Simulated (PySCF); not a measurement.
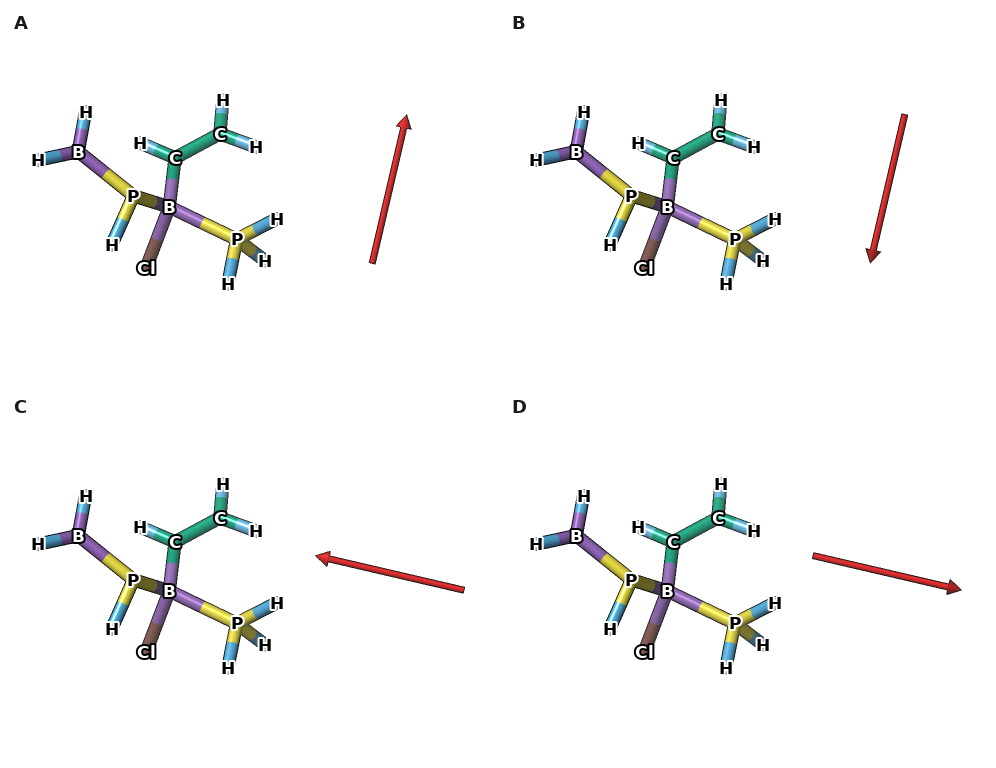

The same molecule four times, each with an arrow. The geometry was computed by an optimisation with GFN2-xTB. No frequency run is at hand to confirm it as a minimum. Properties computed with PBE0/pcSseg-1, gas phase (PySCF 2.14.0).

### Which arrow points along the dipole moment, from the negative to the positive end?

D. The dipole moment is 4.70 D.

The geometry is semi-empirical. Around B, P such bond lengths and angles can be off by a tenth of an ångström or more and by several degrees, and values that hang on the shape move with them.

Run time: the PBE0/pcSseg-1 NMR shielding run behind this (16 atoms in its input) took 65 s on one thread of Arm Neoverse N1, with a peak memory of 0.89 GiB. The host was shared with other jobs, which can slow a run.
